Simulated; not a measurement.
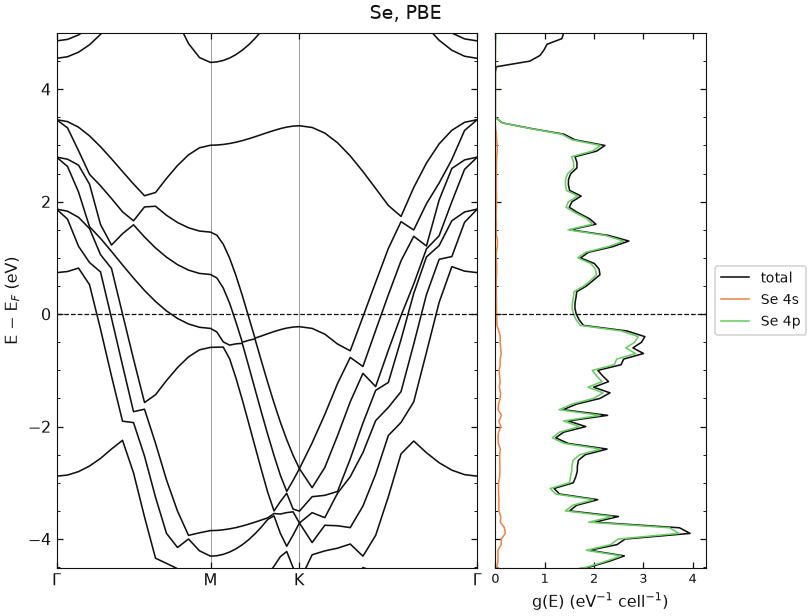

Describe the figure.

Band structure and density of states of Se (sheet), 3 atoms in the cell. Level of theory: DFT PBE, scalar-relativistic, plane waves, PAW, no spin polarisation, 18×18×1 k mesh, Gaussian smearing of 0.1 eV. Energies are counted from the Fermi level. The partial curves are projected on Löwdin-orthogonalised atomic shells.

A metal: 6 bands cross the Fermi level along this path. Bands cross the Fermi level on every line of the path. At Γ the nearest levels lie 2.88 eV below and 0.74 eV above the Fermi level. The density of states at the Fermi level is about 1.7 per eV and cell (mean within 0.25 eV), or 0.56 per atom.

The structure is an invented one, so it need not be a known or stable phase.

Timing: the PBE single point behind this (3 atoms in its input) took 1.8 min of wall time on one thread of Arm Neoverse N1, with a peak memory of 0.63 GiB. The host was shared with other jobs. The program was a development build.
